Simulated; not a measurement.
**Sn wire along [100], 89 atoms a period, H-terminated: bands by functional**

What gap, if any, does the Sn wire along [100], 89 atoms a period, H-terminated have, and how does it change with the functional?

Main program and level: unnamed code; DFT PBE, plane waves, PAW; relaxation of a wire's period; PAW set soft_1, in the first sound run; inputs show where later runs differ.

**1. Set-up**

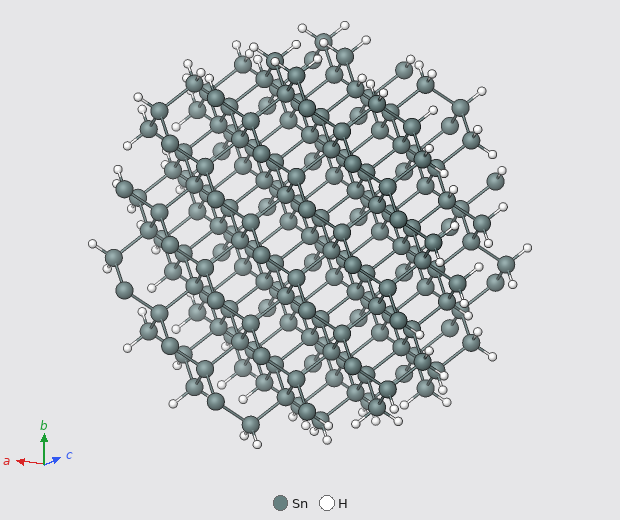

The starting structure, seen at a slant to the c axis (tin teal, hydrogen white). 1×1×2 cells are drawn. Some periodic images of atoms are drawn too.

The cell holds 133 atoms: 89 Sn and 44 H. Its edges and angles: a = 32.096 Å, b = 32.096 Å, c = 6.650 Å, α = 90.0°, β = 90.0°, γ = 90.0°. Vacuum lies along a and b. The structure's axis is c.

**2. Relaxing the period**

Band widths follow the bond lengths, so the wire is relaxed first. The atoms and the third cell vector are free; the box across stays fixed as vacuum. A Fermi-Dirac smearing is set since the result may be a metal. The pressure printed is a third of the stress's trace over the whole box, vacuum included; only the stress along the axis is relaxed.

File input.yaml:

```yaml
crystal:
  lattice:
    - [32.096, 0.0, 0.0]
    - [0.0, 32.096, 0.0]
    - [0.0, 0.0, 6.65]
  atoms:
    - { symbol: Sn, position: [0.18920934, 0.396400267, 0.0] }
    - { symbol: Sn, position: [0.18920934, 0.603591194, 0.0] }
    - { symbol: Sn, position: [0.292804803, 0.292804803, 0.0] }
    - { symbol: Sn, position: [0.292804803, 0.499995731, 0.0] }
    - { symbol: Sn, position: [0.292804803, 0.707186658, 0.0] }
    - { symbol: Sn, position: [0.396400267, 0.18920934, 0.0] }
    - { symbol: Sn, position: [0.396400267, 0.396400267, 0.0] }
    - { symbol: Sn, position: [0.396400267, 0.603591194, 0.0] }
    - { symbol: Sn, position: [0.396400267, 0.810782121, 0.0] }
    - { symbol: Sn, position: [0.499995731, 0.292804803, 0.0] }
    - { symbol: Sn, position: [0.499995731, 0.499995731, 0.0] }
    - { symbol: Sn, position: [0.499995731, 0.707186658, 0.0] }
    - { symbol: Sn, position: [0.603591194, 0.18920934, 0.0] }
    - { symbol: Sn, position: [0.603591194, 0.396400267, 0.0] }
    - { symbol: Sn, position: [0.603591194, 0.603591194, 0.0] }
    - { symbol: Sn, position: [0.603591194, 0.810782121, 0.0] }
    - { symbol: Sn, position: [0.707186658, 0.292804803, 0.0] }
    - { symbol: Sn, position: [0.707186658, 0.499995731, 0.0] }
    - { symbol: Sn, position: [0.707186658, 0.707186658, 0.0] }
    - { symbol: Sn, position: [0.810782121, 0.396400267, 0.0] }
    - { symbol: Sn, position: [0.810782121, 0.603591194, 0.0] }
    - { symbol: H, position: [0.105932203, 0.520314058, 0.098065719] }
    - { symbol: H, position: [0.209527667, 0.209527667, 0.098065719] }
    - { symbol: H, position: [0.479677403, 0.894059258, 0.098065719] }
    - { symbol: H, position: [0.520314058, 0.105932203, 0.098065719] }
    - { symbol: H, position: [0.790463794, 0.790463794, 0.098065719] }
    - { symbol: H, position: [0.894059258, 0.479677403, 0.098065719] }
    - { symbol: H, position: [0.157729935, 0.364920862, 0.151934281] }
    - { symbol: H, position: [0.364920862, 0.157729935, 0.151934281] }
    - { symbol: H, position: [0.635070599, 0.842261526, 0.151934281] }
[... 97 atom lines left out ...]
    - { symbol: H, position: [0.105932203, 0.479677403, 0.901934281] }
    - { symbol: H, position: [0.209527667, 0.790463794, 0.901934281] }
    - { symbol: H, position: [0.479677403, 0.105932203, 0.901934281] }
    - { symbol: H, position: [0.520314058, 0.894059258, 0.901934281] }
    - { symbol: H, position: [0.790463794, 0.209527667, 0.901934281] }
    - { symbol: H, position: [0.894059258, 0.520314058, 0.901934281] }
kpoints:
  mp_grid: { grid: [1, 1, 13] }
scf:
  occupations: { method: fermi_dirac, width: 0.05 }
hamiltonian:
  xc: pbe
  pseudopotentials: { kind: paw, paw: { folder: soft_1 } }
relax:
  cell: { fix: [a, b, alpha, beta, gamma] }
  max_steps: 45
  f_tol: 0.03
```

Run with:

```
$ dft run input.yaml --threads 16 --pin off --max-ram 61440MiB --backend cuda --events-out ev --progress --plain --runs-dir out --max-vram 78GiB
```

Numbers of over 12 decimals in the logs are rounded to 6 here.

Log:

```text
Engine: dft, aarch64-unknown-linux-gnu
Pseudopotentials: kind: paw
Pseudopotential: Sn, paw, valence charge 14, recommended cutoff 420 eV (normal), soft_1/Sn.paw
Pseudopotential: H, paw, valence charge 1, recommended cutoff 420 eV (normal), soft_1/H.paw
Functional definition: PBE
  parameter kappa = 0.804
  parameter beta = 0.066725
  exchange = pbe_x(kappa = kappa, mu = beta*pi^2/3)
  correlation = pbe_c(beta = beta)
[...]
Crystal: 133 atoms, lattice volume = 6850.519 Å³
Basis set: ecut = 420 eV, 133823 PW (Γ), exchange–correlation on 432×432×90 points (8 copies of the dense FFT grid, shifted against one another)
Bands: 778, of which v1, the nominal top of the filled ones, is band 645 counted from 1 (644 counted from 0)
Symmetry: 8 space group operations
Space group: P-42m (ITA 111), of the structure as read, at distance tolerance 1.9e-4 Å
k-points: 7 of 13
Non-local potential: Sn, projectors of the file, l = 0: 2, l = 1: 2, l = 2: 2, l = 3: 1
Non-local potential: H, projectors of the file, l = 0: 2, l = 1: 1
PAW form: soft (Blöchl's): semilocal exchange-correlation on the pseudo side does not see the compensation charge
PAW one-centre angular grid: Sn, 590 points (default); XC on 64 Gauss nodes
PAW one-centre angular grid: H, 110 points (default); XC on 64 Gauss nodes
Initial density: superposition of atomic densities (neutral atoms: chi_scale 0, normalization atom)
Initial wavefunctions: pseudopotential atomic-orbital guess
[...]
Functional: x = pbe(κ = 0.804, μ = 0.219515), c = pbe(β = 0.066725)
SCF iter   1: F=—  HF=-536853.219513 eV  |F-HF|=—  |Δ(HF+E_count)|=         —  Δρ=2.63e-2  dr2=5.25e1  ethr=3.10e-3  ⟨swp⟩=7.0  Hψ=19233  notcnv=0  defer=389
preconditioner: auto → LDOS  [insulator: Δε(μ)=0.383 eV  Ē_g=18.720 eV  σ=0.050 eV  W_gap=0.64  n_scr=1024 (ndim 8)  ℏωp=16.1 eV  f_vac=0.437  D(μ)=2.34/eV (n_scr^D=4)  ε∞_Penn≈1.7  β→1.0]
SCF iter   2: F=—  HF=-536856.069666 eV  |F-HF|=—  |Δ(HF+E_count)|=    2.85e0  Δρ=1.75e-2  dr2=9.51e1  ethr=3.10e-3  ⟨swp⟩=4.0  Hψ=8490  notcnv=0  defer=780
preconditioner: auto → Resta (q_TF=auto, 2.066 Å⁻¹)  ε∞=1.7  [insulator: Δε(μ)=0.478 eV  Ē_g=19.111 eV  σ=0.050 eV  W_gap=0.98  n_scr=1024 (ndim 8)  ℏωp=16.1 eV  f_vac=0.473  D(μ)=0.24/eV (n_scr^D=0)  ε∞_Penn≈1.7  vacuum switching on, ρ_ref=2.6e-2 e/Å³  β→0.5]
[...]
SCF 1 converged in 15 iterations: F = -536840.475508 eV  dr2 = 1.67e-8
  greatest PAW one-centre occupation: 0.991 electrons in one spin orbital (limit 2), on the Sn atom at site 71 (counted from 0), in its partial waves of l = 2
relax step   1: F+E_penalty+E_count = -536840.47550758 eV  Δ(F+E_penalty+E_count) = +0.000e0 eV  max|allowed force component| = 2.092e-1 eV/Å  Δτ_max = 0.0000 Å  P = -0.234 GPa  Ω = 6850.519 Å³  fix = [a, b, alpha, beta, gamma]  reactions: a -0.254, b -0.254 GPa  (15 SCF iters, dr2 threshold 1.00e-7 eV, accepted)
[...]
Crystal: 133 atoms, lattice volume = 6838.729 Å³
Basis set: ecut = 420 eV, 133503 PW (Γ), exchange–correlation on 432×432×90 points (8 copies of the dense FFT grid, shifted against one another)
[...]
SCF 2 converged in 9 iterations: F = -536839.996303 eV  dr2 = 1.18e-6
  greatest PAW one-centre occupation: 0.991 electrons in one spin orbital (limit 2), on the Sn atom at site 7 (counted from 0), in its partial waves of l = 2
relax step   2: F+E_penalty+E_count = -536839.99630350 eV  Δ(F+E_penalty+E_count) = +4.792e-1 eV  max|allowed force component| = 7.283e-1 eV/Å  Δτ_max = 0.1932 Å  P = +0.245 GPa  Ω = 6838.729 Å³  energy of the carried Pulay correction = +9.480e-4 eV  fix = [a, b, alpha, beta, gamma]  (9 SCF iters, dr2 threshold 2.74e-6 eV, rejected (line search))
[...]
Crystal: 133 atoms, lattice volume = 6853.851 Å³
[...]
SCF 3 converged in 14 iterations: F = -536840.881501 eV  dr2 = 5.31e-10
[...]
relax step   3: F+E_penalty+E_count = -536840.88150077 eV  Δ(F+E_penalty+E_count) = -4.060e-1 eV  max|allowed force component| = 7.187e-2 eV/Å  Δτ_max = 0.0941 Å  P = -0.078 GPa  Ω = 6853.851 Å³  energy of the carried Pulay correction = -2.676e-4 eV  fix = [a, b, alpha, beta, gamma]  reactions: a -0.094, b -0.094 GPa  (14 SCF iters, accepted)
[...]
Crystal: 133 atoms, lattice volume = 6852.647 Å³
[...]
SCF 4 converged in 10 iterations: F = -536840.987105 eV  dr2 = 4.02e-8
[...]
SCF 5 converged in 11 iterations: F = -536841.063567 eV  dr2 = 5.63e-8
[...]
SCF 6 converged in 10 iterations: F = -536840.990457 eV  dr2 = 1.18e-7
[...]
SCF 7 converged in 14 iterations: F = -536841.087173 eV  dr2 = 1.10e-9
[...]
SCF 8 converged in 12 iterations: F = -536841.092441 eV  dr2 = 7.68e-10
[...]
SCF 9 converged in 7 iterations: F = -536841.092933 eV  dr2 = 2.94e-10
[...]
SCF converged after 7 iterations
[...]
- { symbol: Sn, position: [0.396285, 0.707422, 0.499364] }
    - { symbol: Sn, position: [0.5, 0.189992, 0.500000] }
    - { symbol: Sn, position: [0.5, 0.396411, 0.500000] }
    - { symbol: Sn, position: [0.5, 0.603589, 0.500000] }
    - { symbol: Sn, position: [0.5, 0.810008, 0.500000] }
    - { symbol: Sn, position: [0.603715, 0.292578, 0.499364] }
    - { symbol: Sn, position: [0.603589, 0.5, 0.500000] }
    - { symbol: Sn, position: [0.603715, 0.707422, 0.500636] }
    - { symbol: Sn, position: [0.710334, 0.191477, 0.479570] }
    - { symbol: Sn, position: [0.707422, 0.396285, 0.499364] }
    - { symbol: Sn, position: [0.707422, 0.603715, 0.500636] }
    - { symbol: Sn, position: [0.710334, 0.808523, 0.520430] }
    - { symbol: Sn, position: [0.808523, 0.289666, 0.479570] }
    - { symbol: Sn, position: [0.810008, 0.5, 0.500000] }
    - { symbol: Sn, position: [0.808523, 0.710334, 0.520430] }
    - { symbol: H, position: [0.113528, 0.411892, 0.571947] }
    - { symbol: H, position: [0.411892, 0.113528, 0.571947] }
    - { symbol: H, position: [0.588108, 0.886472, 0.571947] }
    - { symbol: H, position: [0.886472, 0.588108, 0.571947] }
    - { symbol: H, position: [0.166349, 0.255638, 0.683438] }
    - { symbol: H, position: [0.153061, 0.682868, 0.606057] }
    - { symbol: H, position: [0.255638, 0.166349, 0.683438] }
    - { symbol: H, position: [0.317132, 0.846939, 0.606057] }
    - { symbol: H, position: [0.682868, 0.153061, 0.606057] }
    - { symbol: H, position: [0.744362, 0.833651, 0.683438] }
    - { symbol: H, position: [0.846939, 0.317132, 0.606057] }
    - { symbol: H, position: [0.833651, 0.744362, 0.683438] }
    - { symbol: Sn, position: [0.139710, 0.445463, 0.732676] }
    - { symbol: Sn, position: [0.241751, 0.344573, 0.753908] }
    - { symbol: Sn, position: [0.241486, 0.551289, 0.750536] }
    - { symbol: Sn, position: [0.242462, 0.757538, 0.742922] }
    - { symbol: Sn, position: [0.344573, 0.241751, 0.753908] }
    - { symbol: Sn, position: [0.344600, 0.448070, 0.749240] }
    - { symbol: Sn, position: [0.345091, 0.654909, 0.747690] }
    - { symbol: Sn, position: [0.445463, 0.139710, 0.732676] }
    - { symbol: Sn, position: [0.448070, 0.344600, 0.749240] }
    - { symbol: Sn, position: [0.448235, 0.551765, 0.750253] }
    - { symbol: Sn, position: [0.448711, 0.758514, 0.750536] }
    - { symbol: Sn, position: [0.551289, 0.241486, 0.750536] }
    - { symbol: Sn, position: [0.551765, 0.448235, 0.750253] }
    - { symbol: Sn, position: [0.551930, 0.655400, 0.749240] }
    - { symbol: Sn, position: [0.554537, 0.860290, 0.732676] }
    - { symbol: Sn, position: [0.654909, 0.345091, 0.747690] }
    - { symbol: Sn, position: [0.655400, 0.551930, 0.749240] }
    - { symbol: Sn, position: [0.655427, 0.758249, 0.753908] }
    - { symbol: Sn, position: [0.757538, 0.242462, 0.742922] }
    - { symbol: Sn, position: [0.758514, 0.448711, 0.750536] }
    - { symbol: Sn, position: [0.758249, 0.655427, 0.753908] }
    - { symbol: Sn, position: [0.860290, 0.554537, 0.732676] }
    - { symbol: H, position: [0.158948, 0.633122, 0.856200] }
    - { symbol: H, position: [0.366878, 0.841052, 0.856200] }
    - { symbol: H, position: [0.633122, 0.158948, 0.856200] }
    - { symbol: H, position: [0.841052, 0.366878, 0.856200] }
    - { symbol: H, position: [0.102037, 0.472931, 0.864228] }
    - { symbol: H, position: [0.211094, 0.788906, 0.893647] }
    - { symbol: H, position: [0.472931, 0.102037, 0.864228] }
    - { symbol: H, position: [0.527069, 0.897963, 0.864228] }
    - { symbol: H, position: [0.788906, 0.211094, 0.893647] }
    - { symbol: H, position: [0.897963, 0.527069, 0.864228] }
```

Run time: 2.2 min. Hardware: 1 × NVIDIA GB200 with 16 threads of Arm Neoverse V2, shared host; peak memory 2.6 GiB; 6.2 min of CPU time.

The steps of the relaxation:

```tsv
step	energy less that of the first step (eV)	largest force component (eV/Å)	pressure (GPa)	volume (Å³)
1	0.0000	0.2092	-0.23	6850.52
2	0.4792	0.7283	0.25	6838.73
3	-0.4060	0.0719	-0.08	6853.85
4	-0.5116	0.0401	-0.02	6852.65
5	-0.5881	0.0743	-0.01	6862.58
6	-0.5149	0.1544	0.02	6847.96
7	-0.6117	0.0058	0.00	6858.97
8	-0.6169	0.0260	0.00	6857.40
9	-0.6174	0.0260	0.00	6857.40
```

Relaxation steps 2, 6 were tried and not accepted.

The run keeps the 8 symmetry operations that it works with, so distortions that break them were not tested.

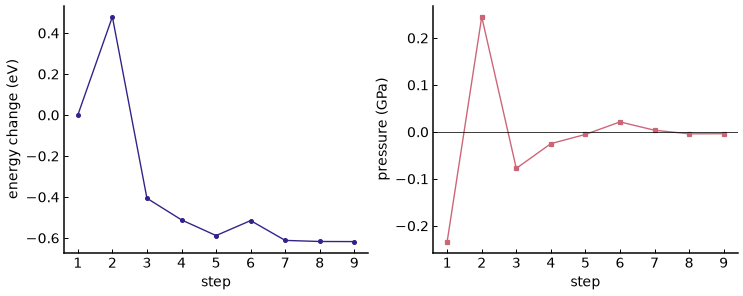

Energy and pressure along the relaxation.

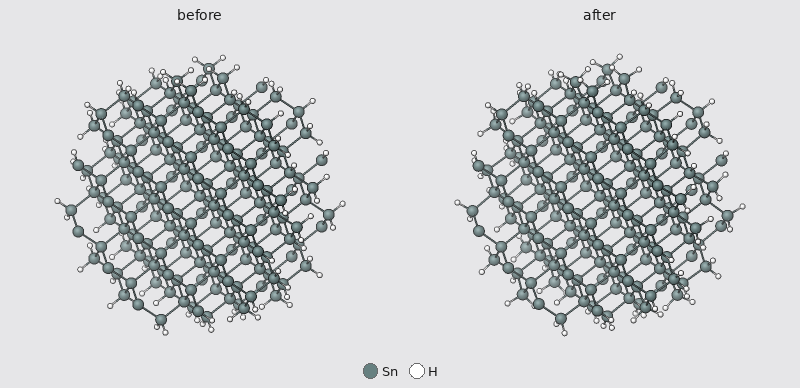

Before and after, at one scale.

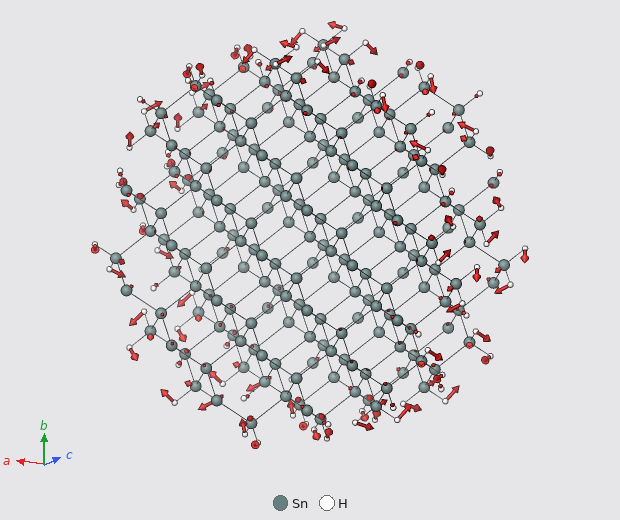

Displacements in the relaxation, exaggerated, measured against the changing cell; the longest in the cell stands for 0.41 Å. 1×1×2 cells are drawn. Some periodic images of atoms are drawn too.

```tsv
cell as run	before	after	change
c (Å)	6.650	6.657	+0.1 %
```

The atoms that moved most (Å, along periodic axes as changes of fractional coordinates times the final cell, across vacuum about the mean position):

```tsv
atom	dx	dy	dz	length
H61	0.150	0.230	0.305	0.411
H58	0.230	0.150	0.305	0.411
H98	0.230	-0.150	-0.305	0.411
H95	-0.150	0.230	-0.305	0.411
H100	0.150	-0.230	-0.305	0.411
H97	-0.230	0.150	-0.305	0.411
H54	-0.150	-0.230	0.305	0.411
H57	-0.230	-0.150	0.305	0.411
```

Numbers from this step:

| Item | Value |
| --- | --- |
| energy at zero smearing | -536841.0918 eV |
| cell length along the wire | 6.657 Å |

The cell's length comes to 6.657 Å with spin left out.

**3. The wire at its relaxed period**

This step: DFT PBE, plane waves, PAW; bands of a perfect wire; PAW set soft_1.

At the relaxed period the bands are computed along the axis; those that cross an energy going forward count the channels that a perfect wire would open there.

File input.yaml:

```yaml
crystal:
  lattice:
    - [32.096, 0.0, 0.0]
    - [0.0, 32.096, 0.0]
    - [0.0, 0.0, 6.6566797005]
  atoms:
    - { symbol: Sn, position: [0.190840165, 0.397969808, 0.993887429] }
    - { symbol: Sn, position: [0.190840165, 0.602030192, 0.006112571] }
    - { symbol: Sn, position: [0.293532737, 0.293532737, 0.004703229] }
    - { symbol: Sn, position: [0.293468721, 0.5, 0.0] }
    - { symbol: Sn, position: [0.293532737, 0.706467263, 0.995296771] }
    - { symbol: Sn, position: [0.397969808, 0.190840165, 0.993887429] }
    - { symbol: Sn, position: [0.396489982, 0.396489982, 0.999510304] }
    - { symbol: Sn, position: [0.396489982, 0.603510018, 0.000489696] }
    - { symbol: Sn, position: [0.397969808, 0.809159835, 0.006112571] }
    - { symbol: Sn, position: [0.5, 0.293468721, 0.0] }
    - { symbol: Sn, position: [0.5, 0.5, 0.0] }
    - { symbol: Sn, position: [0.5, 0.706531279, 0.0] }
    - { symbol: Sn, position: [0.602030192, 0.190840165, 0.006112571] }
    - { symbol: Sn, position: [0.603510018, 0.396489982, 0.000489696] }
    - { symbol: Sn, position: [0.603510018, 0.603510018, 0.999510304] }
    - { symbol: Sn, position: [0.602030192, 0.809159835, 0.993887429] }
    - { symbol: Sn, position: [0.706467263, 0.293532737, 0.995296771] }
    - { symbol: Sn, position: [0.706531279, 0.5, 0.0] }
    - { symbol: Sn, position: [0.706467263, 0.706467263, 0.004703229] }
    - { symbol: Sn, position: [0.809159835, 0.397969808, 0.006112571] }
    - { symbol: Sn, position: [0.809159835, 0.602030192, 0.993887429] }
    - { symbol: H, position: [0.102037167, 0.52706885, 0.135772172] }
    - { symbol: H, position: [0.211093976, 0.211093976, 0.106353077] }
    - { symbol: H, position: [0.47293115, 0.897962833, 0.135772172] }
    - { symbol: H, position: [0.52706885, 0.102037167, 0.135772172] }
    - { symbol: H, position: [0.788906024, 0.788906024, 0.106353077] }
    - { symbol: H, position: [0.897962833, 0.47293115, 0.135772172] }
    - { symbol: H, position: [0.158947978, 0.366877604, 0.143800139] }
    - { symbol: H, position: [0.366877604, 0.158947978, 0.143800139] }
    - { symbol: H, position: [0.633122396, 0.841052022, 0.143800139] }
[... 97 atom lines left out ...]
    - { symbol: H, position: [0.102037167, 0.47293115, 0.864227828] }
    - { symbol: H, position: [0.211093976, 0.788906024, 0.893646923] }
    - { symbol: H, position: [0.47293115, 0.102037167, 0.864227828] }
    - { symbol: H, position: [0.52706885, 0.897962833, 0.864227828] }
    - { symbol: H, position: [0.788906024, 0.211093976, 0.893646923] }
    - { symbol: H, position: [0.897962833, 0.52706885, 0.864227828] }
kpoints:
  mp_grid: { grid: [1, 1, 13] }
  band_path: { path: ["Γ", Z], npoints: 90 }
scf:
  occupations: { method: fermi_dirac, width: 0.05 }
hamiltonian:
  xc: pbe
  pseudopotentials: { kind: paw, paw: { folder: soft_1 } }
output:
  dos: { e_range: [-5, 4] }
  write_potential: true
  write_density: true
  volumetric_format: npy
```

Log:

```text
[...]
Crystal: 133 atoms, lattice volume = 6857.400 Å³
Basis set: ecut = 420 eV, 133919 PW (Γ)
Bands: 778, of which v1, the nominal top of the filled ones, is band 645 counted from 1 (644 counted from 0)
Symmetry: 8 space group operations
[...]
k-points: 7 of 13
[...]
SCF iter   1: F=—  HF=-536854.142929 eV  |F-HF|=—  |Δ(HF+E_count)|=         —  Δρ=2.66e-2  dr2=5.31e1  ethr=3.10e-3  ⟨swp⟩=6.9  Hψ=22272  notcnv=0  defer=141
[...]
SCF iter   6: F=—  HF=-536841.088877 eV  |F-HF|=—  |Δ(HF+E_count)|=   1.33e-1  Δρ=9.17e-4  dr2=1.85e-1  ethr=1.79e-4  ⟨swp⟩=4.3  Hψ=6740  notcnv=0  defer=711
[...]
SCF iter  13: F=—  HF=-536841.093803 eV  |F-HF|=—  |Δ(HF+E_count)|=   5.72e-7  Δρ=1.58e-6  dr2=3.12e-7  ethr=6.59e-11  ⟨swp⟩=2.0  Hψ=6127  notcnv=0  defer=711
[...]
SCF iter  15: F=-536841.093803 eV  HF=-536841.093803 eV  |F-HF|=3.40e-8  |Δ(HF+E_count)|=   2.56e-9  Δρ=3.68e-7  dr2=4.54e-8  ethr=7.75e-12  ⟨swp⟩=13.9  Hψ=21012  notcnv=0
SCF 1 converged in 15 iterations: F = -536841.093803 eV  dr2 = 4.54e-8
[...]
NSCF: frozen V_eff on 91 k-points
[...]
SCF converged after 15 iterations
[...]
```

It took 2.7 min on 1 × NVIDIA GB200 with 16 threads; peak memory 13 GiB; 7.4 min of CPU time.

The column dr2 measures how far the density is from self-consistency, as an energy; F and HF (Harris–Foulkes) agree once it is small.

This step gave:

| Property | Result |
| --- | --- |
| energy at zero smearing | -536841.0927 eV |
| band gap on the path through both edges | 0.4137 eV |

The electronic bands at the labelled points (eV, zero at the Fermi level; v1 is the highest filled band, c1 the lowest empty one):

```tsv
point	v4	v3	v2	v1	c1	c2	c3	c4
Γ	-0.43	-0.43	-0.34	-0.23	0.19	1.00	1.00	1.11
Z	-1.01	-1.00	-0.98	-0.98	0.47	0.51	0.51	0.51
```

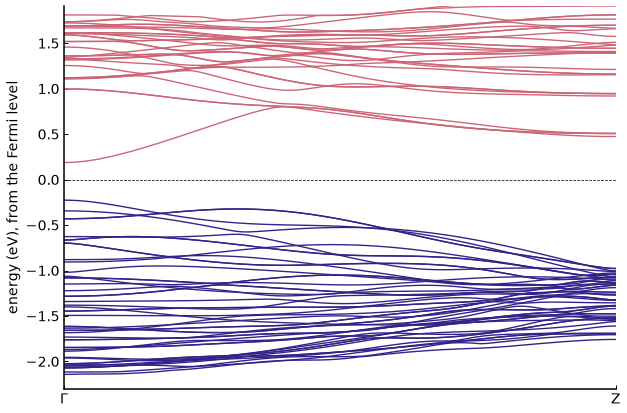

Electronic bands along the path; lines of filled and empty bands in two colours.

The gap is 0.414 eV, with spin left out.

The path shows a direct gap of 0.41 eV (valence top at Γ, conduction bottom at Γ).

(Part 1 of 2 ends here.)

[Logs are printed without paths, hosts, clocks, repeated set-up lines and the standing remarks that a program may print on its own settings, such as how far it seeks lower states.]

[Hosts, paths, dates, database ids (printed as entryN), source tags and the programs' standing remarks are cut or masked in the printed files.]
